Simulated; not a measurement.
## Molecular dynamics, with input and output: SiNH5O3 (part 1 of 4)

System: SiNH5O3.
Method: RKS B3LYP-D4/6-31G*.

It belongs to a series of runs on one base structure; here: dynamics from the start. Figures and captions count atoms from 1; the log counts them from 0 in places.

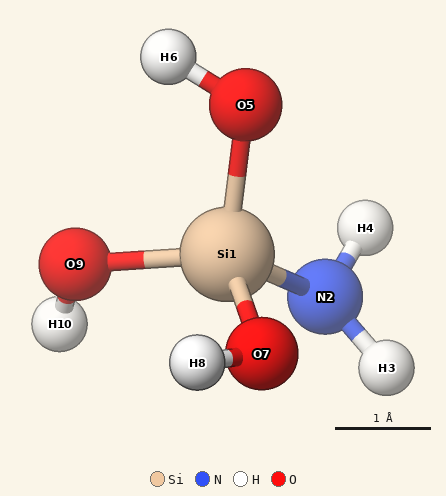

*The starting structure (ball-and-stick view, seen at a tilt; atoms are numbered from 1 in the order of the input).*

Bond lengths as drawn: H–N 1.01 Å, H–O 0.97 Å, N–Si 1.71 Å and O–Si 1.65 to 1.67 Å.

### Input file
```yaml
crystal:
  periodic: [false, false, false]
  atoms:
    - { symbol: Si, position_ang: [-0.065261, -0.087301, 0.178567] }
    - { symbol: "N", position_ang: [-0.092528, -0.107376, 1.890389] }
    - { symbol: H, position_ang: [-0.636116, 0.606958, 2.358449] }
    - { symbol: H, position_ang: [0.771096, -0.291203, 2.384975] }
    - { symbol: O, position_ang: [1.473763, 0.070353, -0.410077] }
    - { symbol: H, position_ang: [1.723877, -0.64065, -1.016804] }
    - { symbol: O, position_ang: [-1.057947, 1.17049, -0.234788] }
    - { symbol: H, position_ang: [-1.40011, 1.137542, -1.1387] }
    - { symbol: O, position_ang: [-0.605544, -1.509303, -0.498744] }
    - { symbol: H, position_ang: [-1.204028, -1.99801, 0.083531] }
basis:
  gaussian: { orbitals: "6-31G*" }
hamiltonian:
  xc: b3lyp
  dispersion: d4
md:
  timestep: 0.5
  n_steps: 100
  ensemble: nvt_langevin
  temperature: 2000.0
  initial_velocities: maxwell_boltzmann
  seed: 876035
  friction: 0.005
```

Run on 1 thread of Arm Neoverse V1, 24 GiB of memory available, shared host.

Command:
```bash
dft run input.yaml --threads 1 --pin off --max-ram 2048MiB --backend cpu --events-out ev --progress --plain --runs-dir out
```

### Log
```
Engine: dft, aarch64-unknown-linux-gnu
Functional definition: B3LYP
  parameter a0 = 0.2
  parameter ax = 0.72
  parameter ac = 0.81
  exchange = (1 - a0 - ax)*slater_x + ax*b88_x + a0*exact_x
  correlation = (1 - ac)*vwn_rpa_c + ac*lyp_c
915 factors; integrals over basis functions are off by at most 3.6e-4 eV
mean field evaluation 1: about -15579.3069 eV, gradient 9.4e1 eV
mean field evaluation 2: about -15564.1448 eV, gradient 1.3e2 eV
mean field evaluation 4: about -15594.3232 eV, gradient 4.1e0 eV
mean field evaluation 8: about -15594.3677 eV, gradient 9.3e-2 eV
mean field evaluation 16: about -15594.3677 eV, gradient 1.1e-5 eV
mean field -15594.36774258 eV, -573.0824442977 hartree, gradient 1.1e-5 eV, S^2 0.000000; 0 other end points of the search recorded, 0 dependent functions left out
the calculation of the forces begins
reference -15594.36796635 eV, -573.0824525211 hartree; 25, 25 occupied and 64, 64 virtual orbitals, 915 factors
md step     0: t =     0.00 fs  T =  1800.0 K  F+E_penalty+E_count = -15594.69215641 eV  E_kin = 2.326680 eV  (26 SCF iters)
these checks for a lower state are left out or cut short: starts, cluster_reference, orbital_swaps, neighbouring_geometries, increment
915 factors; integrals over basis functions are off by at most 3.8e-4 eV
mean field -15594.26970816 eV, -573.0788415991 hartree, gradient 5.5e-6 eV, S^2 0.000000; 0 other end points of the search recorded, 0 dependent functions left out
the calculation of the forces begins
reference -15594.26993099 eV, -573.0788497879 hartree; 25, 25 occupied and 64, 64 virtual orbitals, 915 factors
md step     1: t =     0.50 fs  T =  1723.9 K  F+E_penalty+E_count = -15594.59372469 eV  E_kin = 2.228331 eV  (29 SCF iters, 3 dispersion substeps)
[... from here on the SCF iterations and repeated set-up lines of each step are left out, up to the last step ...]
md step     2: t =     1.00 fs  T =  1622.0 K  F+E_penalty+E_count = -15594.34845424 eV  E_kin = 2.096646 eV  (28 SCF iters, 3 dispersion substeps)
md step     3: t =     1.50 fs  T =  1329.3 K  F+E_penalty+E_count = -15594.05660940 eV  E_kin = 1.718255 eV  (28 SCF iters, 3 dispersion substeps)
md step     4: t =     2.00 fs  T =  1102.8 K  F+E_penalty+E_count = -15593.82046459 eV  E_kin = 1.425472 eV  (28 SCF iters, 3 dispersion substeps)
md step     5: t =     2.50 fs  T =   957.6 K  F+E_penalty+E_count = -15593.67725009 eV  E_kin = 1.237738 eV  (28 SCF iters, 3 dispersion substeps)
md step     6: t =     3.00 fs  T =   882.1 K  F+E_penalty+E_count = -15593.61449279 eV  E_kin = 1.140238 eV  (28 SCF iters, 3 dispersion substeps)
md step     7: t =     3.50 fs  T =   839.4 K  F+E_penalty+E_count = -15593.61036716 eV  E_kin = 1.084972 eV  (29 SCF iters, 3 dispersion substeps)
md step     8: t =     4.00 fs  T =   865.3 K  F+E_penalty+E_count = -15593.66361979 eV  E_kin = 1.118464 eV  (28 SCF iters, 3 dispersion substeps)
md step     9: t =     4.50 fs  T =   861.3 K  F+E_penalty+E_count = -15593.76366999 eV  E_kin = 1.113338 eV  (29 SCF iters, 3 dispersion substeps)
md step    10: t =     5.00 fs  T =   980.1 K  F+E_penalty+E_count = -15593.89197056 eV  E_kin = 1.266839 eV  (29 SCF iters, 3 dispersion substeps)
md step    11: t =     5.50 fs  T =  1065.1 K  F+E_penalty+E_count = -15594.02246862 eV  E_kin = 1.376769 eV  (29 SCF iters, 3 dispersion substeps)
md step    12: t =     6.00 fs  T =  1134.1 K  F+E_penalty+E_count = -15594.10799987 eV  E_kin = 1.465916 eV  (29 SCF iters, 3 dispersion substeps)
md step    13: t =     6.50 fs  T =  1147.3 K  F+E_penalty+E_count = -15594.08420452 eV  E_kin = 1.483024 eV  (29 SCF iters, 3 dispersion substeps)
md step    14: t =     7.00 fs  T =   978.0 K  F+E_penalty+E_count = -15593.89389438 eV  E_kin = 1.264176 eV  (29 SCF iters, 3 dispersion substeps)
md step    15: t =     7.50 fs  T =   770.4 K  F+E_penalty+E_count = -15593.58858252 eV  E_kin = 0.995863 eV  (29 SCF iters, 3 dispersion substeps)
md step    16: t =     8.00 fs  T =   613.1 K  F+E_penalty+E_count = -15593.38128453 eV  E_kin = 0.792529 eV  (29 SCF iters, 3 dispersion substeps)
md step    17: t =     8.50 fs  T =   687.3 K  F+E_penalty+E_count = -15593.46072589 eV  E_kin = 0.888427 eV  (28 SCF iters, 3 dispersion substeps)
md step    18: t =     9.00 fs  T =   853.6 K  F+E_penalty+E_count = -15593.74541153 eV  E_kin = 1.103320 eV  (26 SCF iters, 3 dispersion substeps)
md step    19: t =     9.50 fs  T =  1026.4 K  F+E_penalty+E_count = -15593.97952065 eV  E_kin = 1.326727 eV  (29 SCF iters, 3 dispersion substeps)
md step    20: t =    10.00 fs  T =  1107.2 K  F+E_penalty+E_count = -15594.02466697 eV  E_kin = 1.431114 eV  (29 SCF iters, 3 dispersion substeps)
md step    21: t =    10.50 fs  T =  1006.0 K  F+E_penalty+E_count = -15593.91317919 eV  E_kin = 1.300360 eV  (28 SCF iters, 3 dispersion substeps)
md step    22: t =    11.00 fs  T =   877.4 K  F+E_penalty+E_count = -15593.76204177 eV  E_kin = 1.134148 eV  (29 SCF iters, 3 dispersion substeps)
md step    23: t =    11.50 fs  T =   794.9 K  F+E_penalty+E_count = -15593.64215168 eV  E_kin = 1.027457 eV  (29 SCF iters, 3 dispersion substeps)
md step    24: t =    12.00 fs  T =   701.5 K  F+E_penalty+E_count = -15593.55918980 eV  E_kin = 0.906817 eV  (29 SCF iters, 3 dispersion substeps)
md step    25: t =    12.50 fs  T =   716.0 K  F+E_penalty+E_count = -15593.51656146 eV  E_kin = 0.925526 eV  (29 SCF iters, 3 dispersion substeps)
md step    26: t =    13.00 fs  T =   681.5 K  F+E_penalty+E_count = -15593.50948047 eV  E_kin = 0.880925 eV  (29 SCF iters, 3 dispersion substeps)
md step    27: t =    13.50 fs  T =   687.6 K  F+E_penalty+E_count = -15593.55384326 eV  E_kin = 0.888834 eV  (29 SCF iters, 3 dispersion substeps)
md step    28: t =    14.00 fs  T =   744.9 K  F+E_penalty+E_count = -15593.66446147 eV  E_kin = 0.962817 eV  (29 SCF iters, 3 dispersion substeps)
md step    29: t =    14.50 fs  T =   889.9 K  F+E_penalty+E_count = -15593.83185941 eV  E_kin = 1.150259 eV  (29 SCF iters, 3 dispersion substeps)
md step    30: t =    15.00 fs  T =   990.2 K  F+E_penalty+E_count = -15594.03089101 eV  E_kin = 1.279984 eV  (29 SCF iters, 3 dispersion substeps)
md step    31: t =    15.50 fs  T =  1070.5 K  F+E_penalty+E_count = -15594.21510219 eV  E_kin = 1.383722 eV  (29 SCF iters, 3 dispersion substeps)
md step    32: t =    16.00 fs  T =  1194.2 K  F+E_penalty+E_count = -15594.31815126 eV  E_kin = 1.543643 eV  (29 SCF iters, 3 dispersion substeps)
md step    33: t =    16.50 fs  T =  1178.3 K  F+E_penalty+E_count = -15594.26268265 eV  E_kin = 1.523093 eV  (29 SCF iters, 3 dispersion substeps)
md step    34: t =    17.00 fs  T =   998.8 K  F+E_penalty+E_count = -15594.02415413 eV  E_kin = 1.291018 eV  (29 SCF iters, 3 dispersion substeps)
md step    35: t =    17.50 fs  T =   844.7 K  F+E_penalty+E_count = -15593.73083070 eV  E_kin = 1.091859 eV  (29 SCF iters, 3 dispersion substeps)
md step    36: t =    18.00 fs  T =   794.7 K  F+E_penalty+E_count = -15593.63311489 eV  E_kin = 1.027273 eV  (26 SCF iters, 3 dispersion substeps)
md step    37: t =    18.50 fs  T =   957.9 K  F+E_penalty+E_count = -15593.81369307 eV  E_kin = 1.238135 eV  (28 SCF iters, 3 dispersion substeps)
md step    38: t =    19.00 fs  T =  1105.6 K  F+E_penalty+E_count = -15594.06918032 eV  E_kin = 1.429073 eV  (28 SCF iters, 3 dispersion substeps)
md step    39: t =    19.50 fs  T =  1201.7 K  F+E_penalty+E_count = -15594.20677326 eV  E_kin = 1.553277 eV  (27 SCF iters, 3 dispersion substeps)
md step    40: t =    20.00 fs  T =  1236.4 K  F+E_penalty+E_count = -15594.19197250 eV  E_kin = 1.598119 eV  (28 SCF iters, 3 dispersion substeps)
md step    41: t =    20.50 fs  T =  1179.3 K  F+E_penalty+E_count = -15594.07772261 eV  E_kin = 1.524428 eV  (28 SCF iters, 3 dispersion substeps)
md step    42: t =    21.00 fs  T =  1067.6 K  F+E_penalty+E_count = -15593.90680741 eV  E_kin = 1.379936 eV  (28 SCF iters, 3 dispersion substeps)
md step    43: t =    21.50 fs  T =   961.5 K  F+E_penalty+E_count = -15593.70118056 eV  E_kin = 1.242835 eV  (28 SCF iters, 3 dispersion substeps)
md step    44: t =    22.00 fs  T =   854.6 K  F+E_penalty+E_count = -15593.49980376 eV  E_kin = 1.104606 eV  (28 SCF iters, 3 dispersion substeps)
md step    45: t =    22.50 fs  T =   748.0 K  F+E_penalty+E_count = -15593.33701960 eV  E_kin = 0.966823 eV  (28 SCF iters, 3 dispersion substeps)
md step    46: t =    23.00 fs  T =   685.2 K  F+E_penalty+E_count = -15593.24516981 eV  E_kin = 0.885743 eV  (29 SCF iters, 3 dispersion substeps)
md step    47: t =    23.50 fs  T =   685.9 K  F+E_penalty+E_count = -15593.25263237 eV  E_kin = 0.886583 eV  (29 SCF iters, 3 dispersion substeps)
md step    48: t =    24.00 fs  T =   762.2 K  F+E_penalty+E_count = -15593.35360203 eV  E_kin = 0.985233 eV  (29 SCF iters, 3 dispersion substeps)
md step    49: t =    24.50 fs  T =   884.1 K  F+E_penalty+E_count = -15593.51908125 eV  E_kin = 1.142796 eV  (28 SCF iters, 3 dispersion substeps)
md step    50: t =    25.00 fs  T =   992.2 K  F+E_penalty+E_count = -15593.72146917 eV  E_kin = 1.282488 eV  (29 SCF iters, 3 dispersion substeps)
md step    51: t =    25.50 fs  T =  1078.8 K  F+E_penalty+E_count = -15593.90859547 eV  E_kin = 1.394399 eV  (29 SCF iters, 3 dispersion substeps)
md step    52: t =    26.00 fs  T =  1135.9 K  F+E_penalty+E_count = -15594.01451310 eV  E_kin = 1.468203 eV  (29 SCF iters, 3 dispersion substeps)
md step    53: t =    26.50 fs  T =  1008.4 K  F+E_penalty+E_count = -15593.96423318 eV  E_kin = 1.303427 eV  (28 SCF iters, 3 dispersion substeps)
md step    54: t =    27.00 fs  T =   780.4 K  F+E_penalty+E_count = -15593.76197648 eV  E_kin = 1.008735 eV  (29 SCF iters, 3 dispersion substeps)
md step    55: t =    27.50 fs  T =   563.8 K  F+E_penalty+E_count = -15593.52705239 eV  E_kin = 0.728736 eV  (26 SCF iters, 3 dispersion substeps)
md step    56: t =    28.00 fs  T =   545.1 K  F+E_penalty+E_count = -15593.41920245 eV  E_kin = 0.704651 eV  (29 SCF iters, 3 dispersion substeps)
md step    57: t =    28.50 fs  T =   669.2 K  F+E_penalty+E_count = -15593.52845349 eV  E_kin = 0.864983 eV  (29 SCF iters, 3 dispersion substeps)
md step    58: t =    29.00 fs  T =   858.6 K  F+E_penalty+E_count = -15593.75124994 eV  E_kin = 1.109771 eV  (29 SCF iters, 3 dispersion substeps)
md step    59: t =    29.50 fs  T =  1055.1 K  F+E_penalty+E_count = -15593.92408983 eV  E_kin = 1.363809 eV  (28 SCF iters, 3 dispersion substeps)
md step    60: t =    30.00 fs  T =  1142.2 K  F+E_penalty+E_count = -15593.97081043 eV  E_kin = 1.476426 eV  (29 SCF iters, 3 dispersion substeps)
md step    61: t =    30.50 fs  T =  1092.2 K  F+E_penalty+E_count = -15593.88817007 eV  E_kin = 1.411774 eV  (29 SCF iters, 3 dispersion substeps)
md step    62: t =    31.00 fs  T =   956.0 K  F+E_penalty+E_count = -15593.72299238 eV  E_kin = 1.235789 eV  (28 SCF iters, 3 dispersion substeps)
md step    63: t =    31.50 fs  T =   803.7 K  F+E_penalty+E_count = -15593.54392112 eV  E_kin = 1.038873 eV  (29 SCF iters, 3 dispersion substeps)
md step    64: t =    32.00 fs  T =   738.2 K  F+E_penalty+E_count = -15593.40242389 eV  E_kin = 0.954169 eV  (29 SCF iters, 3 dispersion substeps)
md step    65: t =    32.50 fs  T =   657.9 K  F+E_penalty+E_count = -15593.32851009 eV  E_kin = 0.850405 eV  (29 SCF iters, 3 dispersion substeps)
md step    66: t =    33.00 fs  T =   679.9 K  F+E_penalty+E_count = -15593.33999372 eV  E_kin = 0.878887 eV  (29 SCF iters, 3 dispersion substeps)
md step    67: t =    33.50 fs  T =   731.2 K  F+E_penalty+E_count = -15593.41729140 eV  E_kin = 0.945175 eV  (29 SCF iters, 3 dispersion substeps)
md step    68: t =    34.00 fs  T =   786.8 K  F+E_penalty+E_count = -15593.53407002 eV  E_kin = 1.017078 eV  (29 SCF iters, 3 dispersion substeps)
md step    69: t =    34.50 fs  T =   925.4 K  F+E_penalty+E_count = -15593.68616072 eV  E_kin = 1.196151 eV  (29 SCF iters, 3 dispersion substeps)
md step    70: t =    35.00 fs  T =  1027.8 K  F+E_penalty+E_count = -15593.85715461 eV  E_kin = 1.328504 eV  (29 SCF iters, 3 dispersion substeps)
md step    71: t =    35.50 fs  T =  1154.0 K  F+E_penalty+E_count = -15594.00629233 eV  E_kin = 1.491706 eV  (29 SCF iters, 3 dispersion substeps)
md step    72: t =    36.00 fs  T =  1128.3 K  F+E_penalty+E_count = -15594.08385638 eV  E_kin = 1.458384 eV  (29 SCF iters, 3 dispersion substeps)
md step    73: t =    36.50 fs  T =  1106.5 K  F+E_penalty+E_count = -15594.04387450 eV  E_kin = 1.430230 eV  (26 SCF iters, 3 dispersion substeps)
md step    74: t =    37.00 fs  T =   959.9 K  F+E_penalty+E_count = -15593.87873066 eV  E_kin = 1.240707 eV  (29 SCF iters, 3 dispersion substeps)
md step    75: t =    37.50 fs  T =   830.9 K  F+E_penalty+E_count = -15593.68068513 eV  E_kin = 1.074022 eV  (29 SCF iters, 3 dispersion substeps)
md step    76: t =    38.00 fs  T =   796.1 K  F+E_penalty+E_count = -15593.59048976 eV  E_kin = 1.029058 eV  (29 SCF iters, 3 dispersion substeps)
md step    77: t =    38.50 fs  T =   936.1 K  F+E_penalty+E_count = -15593.69212330 eV  E_kin = 1.210032 eV  (28 SCF iters, 3 dispersion substeps)
md step    78: t =    39.00 fs  T =  1102.6 K  F+E_penalty+E_count = -15593.90081680 eV  E_kin = 1.425206 eV  (29 SCF iters, 3 dispersion substeps)
md step    79: t =    39.50 fs  T =  1172.4 K  F+E_penalty+E_count = -15594.05275443 eV  E_kin = 1.515461 eV  (28 SCF iters, 3 dispersion substeps)
md step    80: t =    40.00 fs  T =  1160.6 K  F+E_penalty+E_count = -15594.08096274 eV  E_kin = 1.500201 eV  (29 SCF iters, 3 dispersion substeps)
md step    81: t =    40.50 fs  T =  1164.0 K  F+E_penalty+E_count = -15594.00762348 eV  E_kin = 1.504609 eV  (29 SCF iters, 3 dispersion substeps)
md step    82: t =    41.00 fs  T =  1081.4 K  F+E_penalty+E_count = -15593.87446164 eV  E_kin = 1.397787 eV  (29 SCF iters, 3 dispersion substeps)
md step    83: t =    41.50 fs  T =   976.3 K  F+E_penalty+E_count = -15593.73537066 eV  E_kin = 1.261910 eV  (29 SCF iters, 3 dispersion substeps)
md step    84: t =    42.00 fs  T =   937.2 K  F+E_penalty+E_count = -15593.61784083 eV  E_kin = 1.211442 eV  (29 SCF iters, 3 dispersion substeps)
md step    85: t =    42.50 fs  T =   848.6 K  F+E_penalty+E_count = -15593.53486275 eV  E_kin = 1.096873 eV  (29 SCF iters, 3 dispersion substeps)
md step    86: t =    43.00 fs  T =   853.9 K  F+E_penalty+E_count = -15593.49483988 eV  E_kin = 1.103766 eV  (29 SCF iters, 3 dispersion substeps)
md step    87: t =    43.50 fs  T =   818.6 K  F+E_penalty+E_count = -15593.49681993 eV  E_kin = 1.058072 eV  (30 SCF iters, 3 dispersion substeps)
md step    88: t =    44.00 fs  T =   846.6 K  F+E_penalty+E_count = -15593.54885702 eV  E_kin = 1.094294 eV  (29 SCF iters, 3 dispersion substeps)
md step    89: t =    44.50 fs  T =   968.4 K  F+E_penalty+E_count = -15593.64924885 eV  E_kin = 1.251798 eV  (29 SCF iters, 3 dispersion substeps)
md step    90: t =    45.00 fs  T =  1045.7 K  F+E_penalty+E_count = -15593.77763605 eV  E_kin = 1.351686 eV  (29 SCF iters, 3 dispersion substeps)
md step    91: t =    45.50 fs  T =  1107.0 K  F+E_penalty+E_count = -15593.89895012 eV  E_kin = 1.430887 eV  (26 SCF iters, 3 dispersion substeps)
md step    92: t =    46.00 fs  T =  1109.7 K  F+E_penalty+E_count = -15593.96756733 eV  E_kin = 1.434427 eV  (29 SCF iters, 3 dispersion substeps)
md step    93: t =    46.50 fs  T =  1089.7 K  F+E_penalty+E_count = -15593.93525912 eV  E_kin = 1.408553 eV  (29 SCF iters, 3 dispersion substeps)
md step    94: t =    47.00 fs  T =  1011.1 K  F+E_penalty+E_count = -15593.77835640 eV  E_kin = 1.306955 eV  (29 SCF iters, 3 dispersion substeps)
md step    95: t =    47.50 fs  T =   821.7 K  F+E_penalty+E_count = -15593.55801146 eV  E_kin = 1.062115 eV  (29 SCF iters, 3 dispersion substeps)
md step    96: t =    48.00 fs  T =   744.1 K  F+E_penalty+E_count = -15593.43350283 eV  E_kin = 0.961856 eV  (29 SCF iters, 3 dispersion substeps)
md step    97: t =    48.50 fs  T =   850.6 K  F+E_penalty+E_count = -15593.50441132 eV  E_kin = 1.099478 eV  (29 SCF iters, 3 dispersion substeps)
md step    98: t =    49.00 fs  T =  1030.5 K  F+E_penalty+E_count = -15593.68626036 eV  E_kin = 1.332008 eV  (29 SCF iters, 3 dispersion substeps)
md step    99: t =    49.50 fs  T =  1125.0 K  F+E_penalty+E_count = -15593.82305460 eV  E_kin = 1.454202 eV  (29 SCF iters, 3 dispersion substeps)
these checks for a lower state are left out or cut short: starts, cluster_reference, orbital_swaps, neighbouring_geometries, increment
915 factors; integrals over basis functions are off by at most 3.4e-4 eV
mean field -15593.52979868 eV, -573.0516504274 hartree, gradient 5.6e-6 eV, S^2 0.000000; 0 other end points of the search recorded, 0 dependent functions left out
the calculation of the forces begins
reference -15593.53001710 eV, -573.0516584541 hartree; 25, 25 occupied and 64, 64 virtual orbitals, 915 factors
915 factors; integrals over basis functions are off by at most 3.4e-4 eV
mean field evaluation 800: about -15578.1146 eV, gradient 9.4e1 eV
mean field -15593.52979868 eV, -573.0516504274 hartree, gradient 5.6e-6 eV, S^2 0.000000; 1 other end points of the search recorded, 0 dependent functions left out
the calculation of the forces begins
reference -15593.53001710 eV, -573.0516584541 hartree; 25, 25 occupied and 64, 64 virtual orbitals, 915 factors
md step   100: t =    50.00 fs  T =  1093.6 K  F+E_penalty+E_count = -15593.84932952 eV  E_kin = 1.413639 eV  (26 SCF iters, 3 dispersion substeps)
```

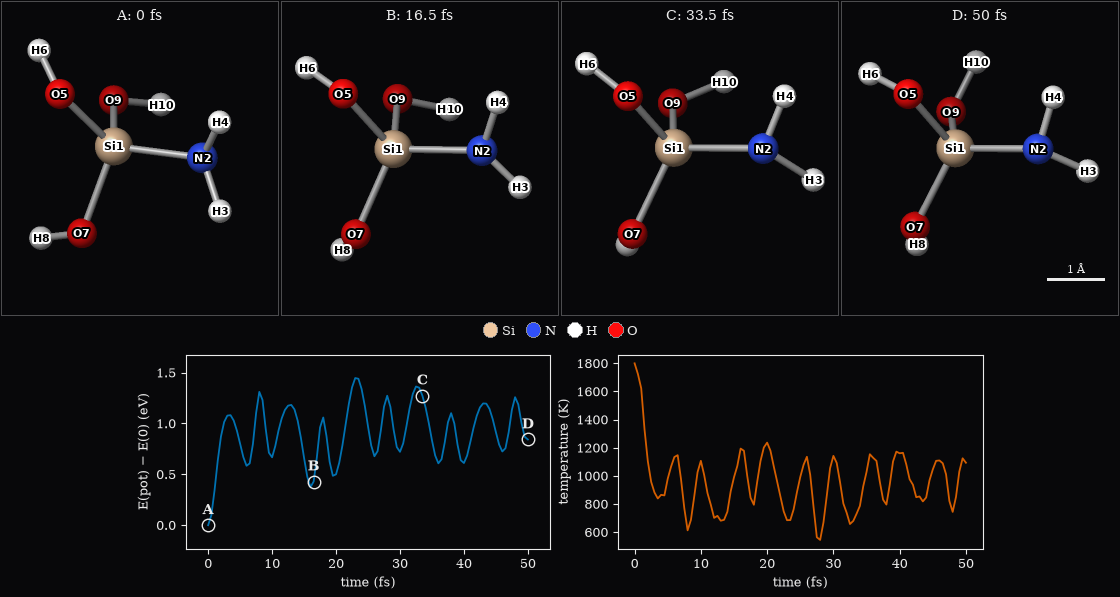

*Frames of the molecular dynamics (ball-and-stick, seen at a tilt) above the curves, on which the letters mark them.*

The trajectory kept here has 101 frames over 50 fs. The temperature starts at 1800 K, ranges from 545 to 1800 K and averages 943 K over the second half. The potential energy ends 0.843 eV above its first value. After an unweighted best fit of the last frame on the first, the root-mean-square displacement is 0.38 Å.

The B3LYP-D4/6-31G* dynamics run behind this (10 atoms in its input) took 6.8 min on one thread of Arm Neoverse V1. The machine was shared, and the program was a development build.
